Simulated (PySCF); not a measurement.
C6H10N2Si2

```yaml
atoms:
  - { symbol: N, position_ang: [4.0119, -0.4112, -1.6752] }
  - { symbol: C, position_ang: [3.5669, -0.5473, -0.6310] }
  - { symbol: C, position_ang: [2.9762, -0.7119, 0.6737] }
  - { symbol: C, position_ang: [1.5401, -0.2517, 0.6323] }
  - { symbol: C, position_ang: [0.4725, -1.0498, 0.7325] }
  - { symbol: Si, position_ang: [-1.0973, -0.0091, 0.6224] }
  - { symbol: N, position_ang: [-2.0865, -0.4976, -0.7085] }
  - { symbol: Si, position_ang: [-3.6998, 0.0119, -1.0906] }
  - { symbol: C, position_ang: [-0.0204, 1.5292, 0.3936] }
  - { symbol: C, position_ang: [1.2658, 1.1726, 0.4370] }
  - { symbol: H, position_ang: [3.5484, -0.1123, 1.3894] }
  - { symbol: H, position_ang: [3.0400, -1.7659, 0.9581] }
  - { symbol: H, position_ang: [0.5623, -2.1130, 0.8795] }
  - { symbol: H, position_ang: [-1.9094, 0.0242, 1.8368] }
  - { symbol: H, position_ang: [-1.5765, -0.9001, -1.4792] }
  - { symbol: H, position_ang: [-4.1418, -0.8794, -2.1623] }
  - { symbol: H, position_ang: [-4.4823, -0.1458, 0.1327] }
  - { symbol: H, position_ang: [-3.7498, 1.4100, -1.5315] }
  - { symbol: H, position_ang: [-0.3233, 2.5537, 0.2555] }
  - { symbol: H, position_ang: [2.0978, 1.8563, 0.3317] }
```

Geometry: GFN2-xTB.

All numbers below come from PBE0/pcSseg-1, SCF density, gas phase, non-relativistic in PySCF 2.14.0.

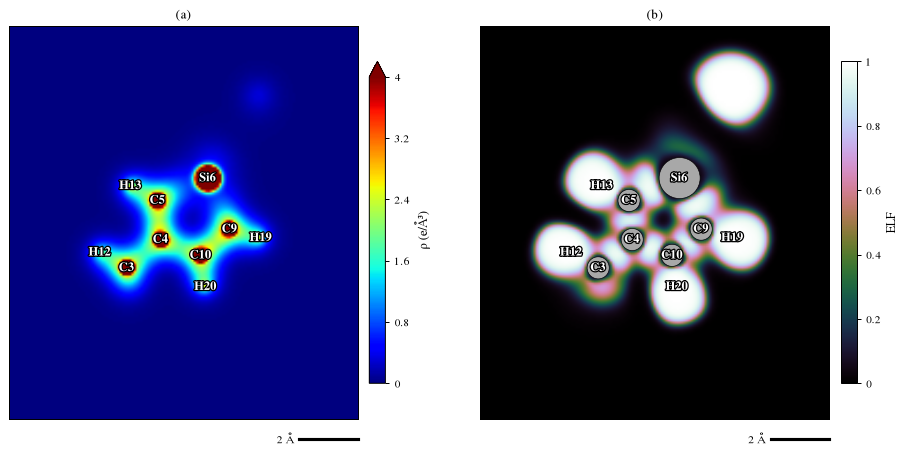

Figure 1. (a) total electron density; (b) electron localisation function on the plane of atoms C4, C5 and Si6. Grey discs cover the atomic cores in the ELF map.

What do the fields say about this system?

The plane passes through C, Si and H nuclei. C–C (1.34 Å): ρ is about 2.3 e/Å³ halfway; the ELF peaks at about 0.90 between the atoms: a multiple bond. C–Si (1.89 Å): the density is about 0.93 e/Å³ at the midpoint; the ELF peaks at about 0.95 between the atoms (localised, covalent bonding). C–C (1.46 Å): ρ at the midpoint is about 1.9 e/Å³; the ELF peaks at about 0.95 between the atoms, as expected for a shared electron pair. C–C (1.51 Å): ρ at the midpoint is about 1.7 e/Å³; the ELF peaks at about 0.95 between the atoms; a covalent bond.

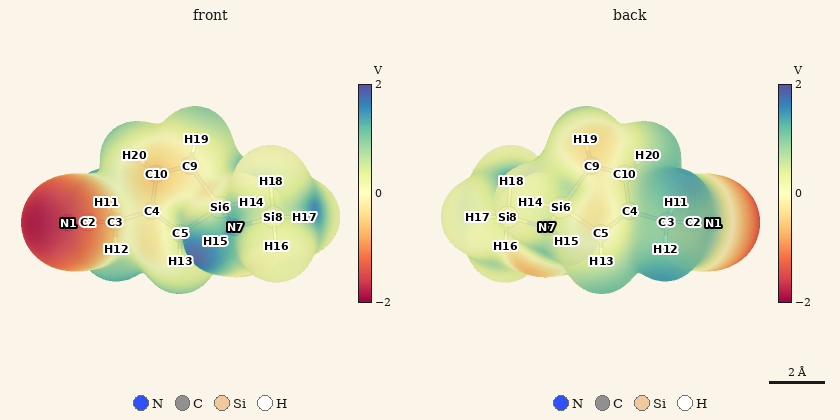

Figure 2. The molecular electrostatic potential painted on the density surface at 0.002 e/bohr³, seen from the front and from behind; red is negative and blue positive.

Describe the electrostatic potential map.

The most negative region (about −1.9 V) lies over N1, the most positive (about +1.8 V) over Si6, Si8 and H15. N1 is a likely acceptor of a hydrogen bond.

The PBE0/pcSseg-1 NMR shielding run behind this (20 atoms in its input) took 2.1 min (wall time) on one thread of Arm Neoverse N1, with a peak memory of 1.1 GiB. The host was shared, so the time is rough.
